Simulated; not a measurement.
# F3H5NPSi: the cost of one run

Program: an electronic-structure code. Level of theory: RHF/6-31G*. These are calculated values, not measurements.

1 further run of the same task is left out (it didn't finish).

## 1. The system as given

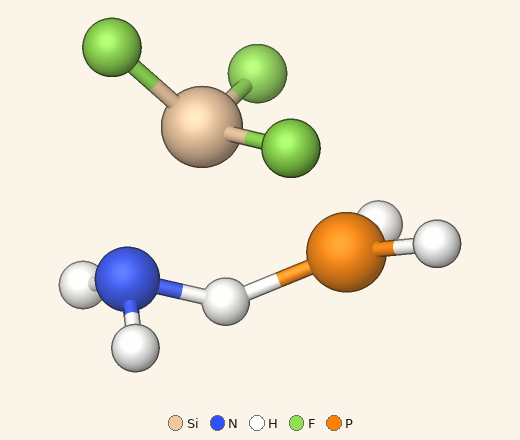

The starting structure, seen from a chosen angle (silicon light orange, nitrogen blue, hydrogen white, fluorine green, phosphorus orange).

Coordinates:

```xyz
11

Si    0.0000    0.0000    0.0000
N     0.0000    0.0000    2.1700
H    -0.8770   -0.2713    2.7000
H     0.8770    0.2713    2.7000
F     1.4994    0.0000   -0.5295
F    -0.7489    1.2974   -0.5295
F    -0.7489   -1.2974   -0.5295
P     1.2944   -1.9656    0.7820
H     0.4981   -3.1353    0.6631
H     2.4646   -2.1080   -0.0096
H     0.6864   -1.0423    1.9561
```

## 2. A restrained relaxation towards end A

Springs on the bonds that form and break draw the guess towards this end; the thresholds are loose.

Contents of input.yaml:

```yaml
crystal:
  periodic: [false, false, false]
  atoms:
    - { symbol: Si, position_ang: [0.0, 0.0, 0.0] }
    - { symbol: "N", position_ang: [0.0, 0.0, 2.17] }
    - { symbol: H, position_ang: [-0.877, -0.2713, 2.7] }
    - { symbol: H, position_ang: [0.877, 0.2713, 2.7] }
    - { symbol: F, position_ang: [1.4994, 0.0, -0.5295] }
    - { symbol: F, position_ang: [-0.7489, 1.2974, -0.5295] }
    - { symbol: F, position_ang: [-0.7489, -1.2974, -0.5295] }
    - { symbol: P, position_ang: [1.2944, -1.9656, 0.782] }
    - { symbol: H, position_ang: [0.4981, -3.1353, 0.6631] }
    - { symbol: H, position_ang: [2.4646, -2.108, -0.0096] }
    - { symbol: H, position_ang: [0.6864, -1.0423, 1.9561] }
basis:
  gaussian: { orbitals: "6-31G*" }
hamiltonian:
  xc: hf
relax:
  f_tol: 0.15
  max_steps: 25
  restrain:
    - { distance: [0, 7], at: 3.38, k: 30.0 }
    - { distance: [10, 1], at: 2.26, k: 30.0 }
    - { distance: [0, 1], at: 1.82, k: 30.0 }
    - { distance: [10, 7], at: 1.42, k: 30.0 }
output:
  orbitals: {}
```

Started as:

```console
$ dft run input.yaml --threads 2 --pin off --max-ram 3072MiB --backend cpu --events-out ev --progress --plain --runs-dir out
```

Q: Estimate wall time and peak memory on 2 threads of Arm Neoverse N1, shared host.

About 63 s, with a peak of 0.23 GiB.
